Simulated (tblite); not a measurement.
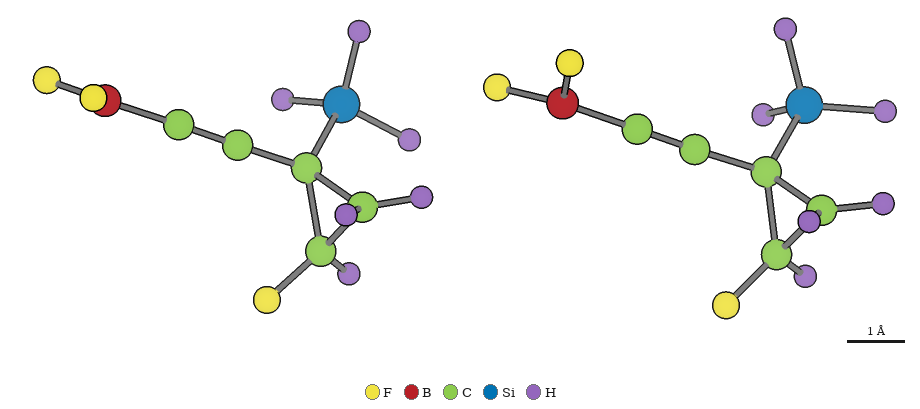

Two geometries of C5H6BF3Si, drawn at one scale. One is the start of a relaxation, the other its converged end. The picture is a ball-and-stick view, seen at a tilt.

Level of theory: tblite 0.8.0, GFN2-xTB geometry optimisation, gas phase. 

**Which of the two is the end point?**

The left one is the relaxed one. After 113 geometry steps the energy has fallen by 1.075 eV. The atom that moves furthest after the best rigid fit is an H atom (0.75 Å). Largest moves by element: H 0.75 Å, F 0.69 Å, C 0.12 Å, B 0.11 Å, Si 0.10 Å. Near-neighbour distances that change, for instance: B–F 1.463 → 1.321 Å, C–C 1.477 → 1.418 Å, C–H 1.132 → 1.079 Å, B–C 1.551 → 1.504 Å. Bond angles that change, for instance: F–B–C 115.9° → 122.9°, C–Si–H 112.0° → 106.2°, H–Si–H 106.7° → 112.5°. Among other motions, torsion angles change about C–Si by about 25°. The run took 1.4 s on 1 thread of Arm Neoverse N1 (shared host).
